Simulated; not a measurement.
# Simulated scanning tunnelling microscopy of three layers of 1T-BiSBr

Constant-current images of three layers of 1T-BiSBr, simulated with r²SCAN-D4, 18 × 18 k-points in the plane, at a sample bias of −2 V and +2 V. Heights count from the topmost atom.

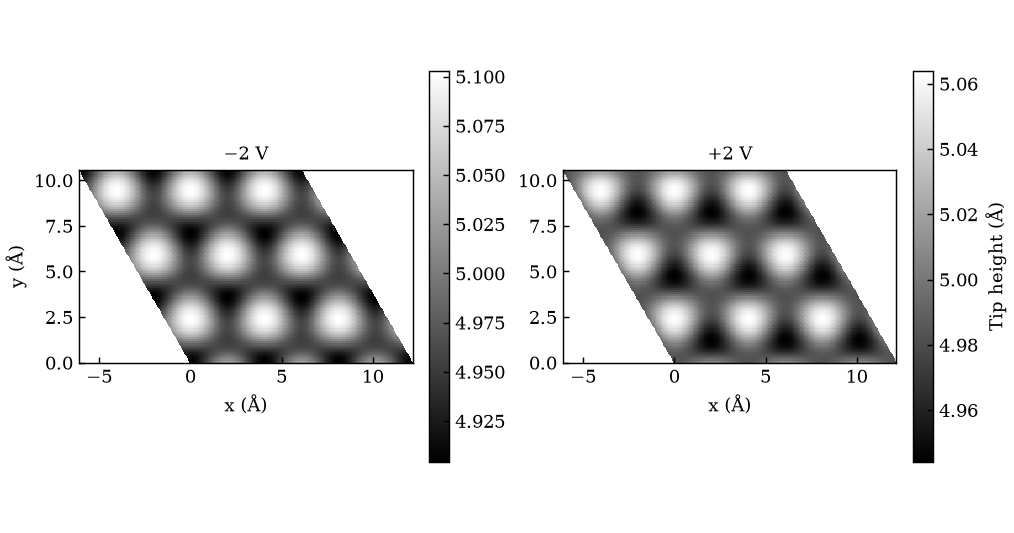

At −2 V, where electrons tunnel out of filled states of the sample, the tip stands highest over an S atom of the outermost layer, and its height varies by 0.20 Å. At +2 V, where electrons tunnel into empty states of the sample, the tip stands highest over an S atom of the outermost layer, and its height varies by 0.12 Å. Both polarities show the maximum at the same kind of site. The images rest on the density of states at the tip's centre (Tersoff–Hamann), without a real tip's shape or forces. Whether such a sheet can be made isn't tested here.

Cost of the run (SCF and DOS, r2SCAN-D4, BiSBr, 9 atoms, k-mesh 18×18×1, cutoff 500 eV): 3.3 min of wall time on 4 threads of Arm Neoverse N1, shared host.
